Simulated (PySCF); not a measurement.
# C₆H₁₄BNSi: what the fields show

```xyz
23

C     1.0366   -0.9494    1.4583
B     1.3943   -0.0707    0.1868
C     2.8476    0.5725    0.1033
N     0.4655    0.1308   -0.8535
C     0.8837    0.9036   -2.0138
Si   -1.1720   -0.4943   -0.8477
C    -2.1180    0.1939    0.6340
C    -3.6313    0.2016    0.6603
C    -3.0708   -0.6739    1.4281
H     1.7732   -1.7412    1.5901
H     0.0569   -1.4165    1.4186
H     1.0766   -0.3460    2.3644
H     3.4197    0.1464   -0.7207
H     3.4264    0.4143    1.0102
H     2.8085    1.6461   -0.0763
H     0.1153    0.8978   -2.7829
H     1.7973    0.4879   -2.4411
H     1.0821    1.9412   -1.7354
H    -1.7987   -0.0472   -2.1000
H    -1.1559   -1.9648   -0.8503
H    -1.6218    0.9924    1.1891
H    -4.4944    0.6698    0.2573
H    -3.1257   -1.4671    2.1313
```

Geometry: GFN2-xTB.

Method: PBE0/pcSseg-1, SCF density, gas phase, non-relativistic (PySCF 2.14.0).

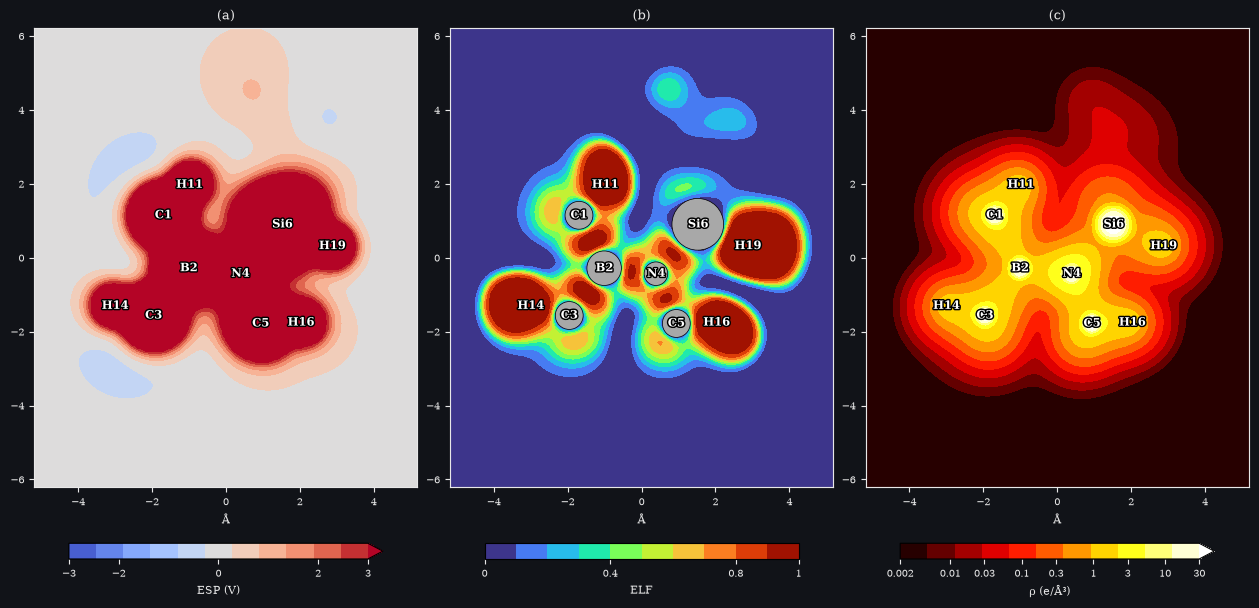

Figure 1. (a) molecular electrostatic potential; (b) ELF; (c) total electron density on the plane of atoms N4, Si6 and H19. Grey discs cover the atomic cores in the ELF map.

### Describe what can be read from this map.

- Atoms in the plane: C, B, N, Si and H.
- B–N (1.41 Å): ρ is about 1.9 e/Å³ halfway; the ELF peaks at about 0.90 between the atoms; a short, strongly polar bond.
- C–N (1.46 Å): the density is about 1.9 e/Å³ at the midpoint; the ELF peaks at about 0.90 between the atoms (a covalent bond).
- C–B (1.59 Å): the density is about 1.4 e/Å³ at the midpoint; the ELF peaks at about 1 between the atoms; localised, covalent bonding.
- Si–N (1.75 Å): the density is about 1 e/Å³ at the midpoint; the ELF peaks at about 0.95 between the atoms, as expected for a shared but strongly polarised pair.
- C–H (1.09 Å): the density is about 1.9 e/Å³ at the midpoint; the ELF climbs to about 1 towards the hydrogen, as it does in any bond to H (a covalent bond by its length).
- In this plane, outside the dense part of the molecule, the potential is most negative (−0.4 V) near C3.

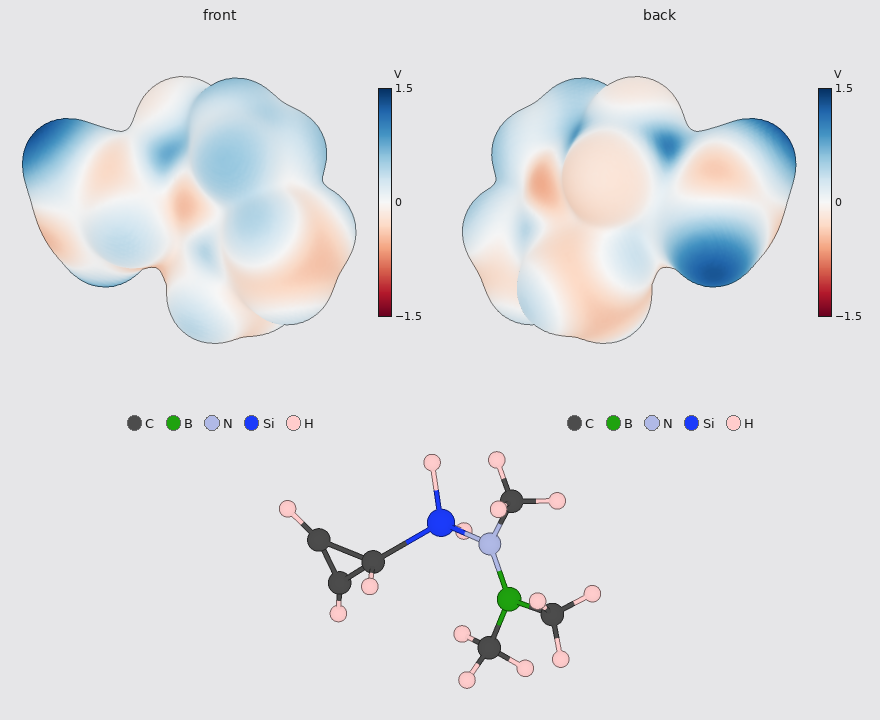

Figure 2. The molecular electrostatic potential painted on the density surface at 0.002 e/bohr³, seen from the front and from behind; red is negative and blue positive. The bare structure is drawn below in the same view.

### Where is the surface potential most negative and most positive?

The most negative region (about −0.5 V) lies over C3, N4, C8 and C9, the most positive (about +1.3 V) over H22 and H23.

Time and hardware: the PBE0/pcSseg-1 NMR shielding run behind this (23 atoms in its input) took 1.7 min (wall time) on one thread of Arm Neoverse N1, with a peak memory of 1.1 GiB. The host was shared with other jobs, which can slow a run.
